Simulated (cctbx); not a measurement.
# Bonding in the diffraction of Te

Te (space group P3₁21, No. 152); a = 4.499 Å and c = 5.940 Å. Static structure factors of the conventional cell, from a density by PBE in GPAW (a 450 eV cutoff and 5 × 5 × 3 k-points), are set against those of free spherical atoms at the same places. The cell and the atoms were relaxed with PBE first. The right panel gives the relative changes of the structure factors for X-rays and for electrons, without the weakest reflections.

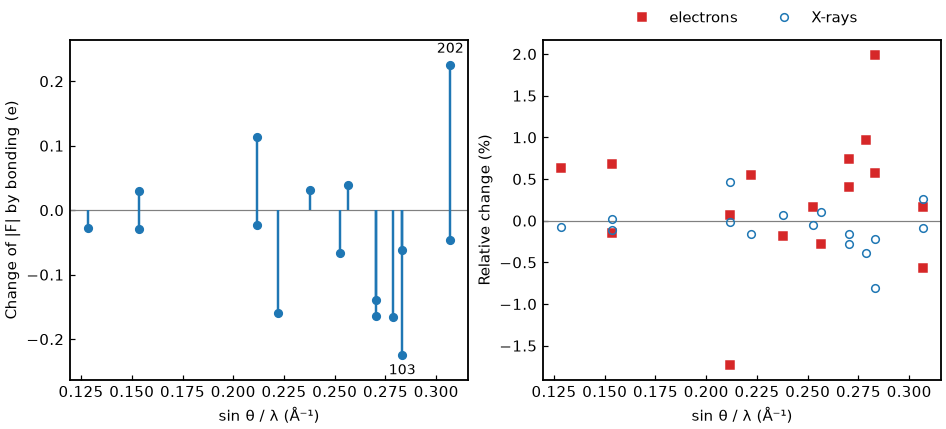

Among the reflections shown the largest change is on 202: |F| goes from 85.40 to 85.62 e, a change of +0.3 %. Electrons feel the nuclei and the electrons together, and at low angles the two nearly cancel, so the same change of density weighs more: for electrons the structure factor of 103 changes by 2.0 %, for X-rays by −0.8 %.

Values given without a source come from calculations.

Wall times in the study that this comes from, which may hold more runs than are used here (Te), on shared hosts:

| program | run | level | atoms | k-mesh | cutoff | hardware | wall time |
| --- | --- | --- | --- | --- | --- | --- | --- |
| GPAW | SCF and density | PBE | 3 | 5×5×3 | 450 eV | 8 MPI ranks of Arm Neoverse N1 | 8.5 s |
| cctbx | structure factors | – | – | – | – | 1 thread of Arm Neoverse N1 | 0.44 s |

Each time is that of one step. Some steps read the files of earlier runs, which need not all be listed here.
